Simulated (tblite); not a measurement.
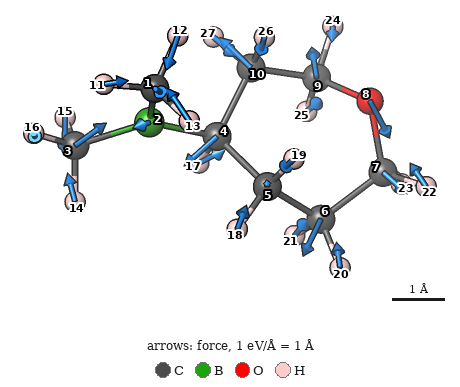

Starting geometry of C₈H₁₇BO with the computed forces as blue arrows. The picture is a ball-and-stick view, seen at a tilt.

Method: tblite 0.8.0, GFN2-xTB geometry optimisation, gas phase. 

What follows when this structure is relaxed?

Answer. It isn't relaxed: the largest force vector, on H15, is 1.07 eV/Å. The final displacements have little in common with the starting forces (cosine between the two patterns 0.20). The energy falls by 0.288 eV in 140 geometry steps. H11 moves most after the best rigid fit: 0.71 Å. Largest moves by element: H 0.71 Å, C 0.22 Å, O 0.12 Å, B 0.04 Å. Near-neighbour distances that change, for instance: B2–C3 1.608 → 1.576 Å, C10–H27 1.120 → 1.092 Å, C1–B2 1.597 → 1.574 Å, C4–H17 1.120 → 1.098 Å. Among the angles between lasting bonds that change: B2–C1–H13 108.9° → 114.9°, B2–C3–H15 108.3° → 113.0°, C7–O8–C9 112.0° → 116.1°. Groups turn about C1–B2 by about 40°.
